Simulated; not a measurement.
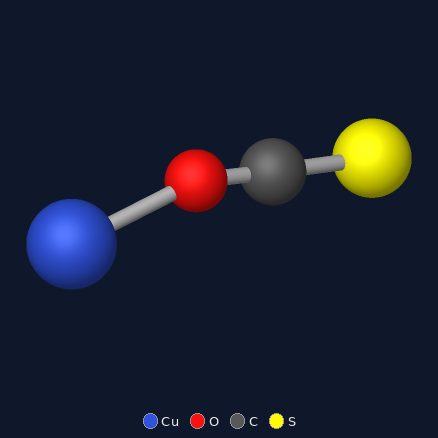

Rendered structure (ball-and-stick style).

The species has charge +1 and is a spin singlet. The geometry was computed by an optimisation with PBE0-D4/def2-TZVP. Other spin states may lie lower.

Count the atoms of each element.

CCuOS(+), 4 atoms: 1 carbon, 1 copper, 1 oxygen and 1 sulfur.

How many bonds of each kind are drawn?

1 Cu–O, 1 C–O, 1 C–S. Sticks follow a distance rule.

Time and hardware: the PBE0-D4/def2-TZVP relaxation behind this (4 atoms in its input) took 7.5 s of wall time on 4 threads of Intel Xeon 6975P-C. The host was shared with other jobs. The program was a development build.
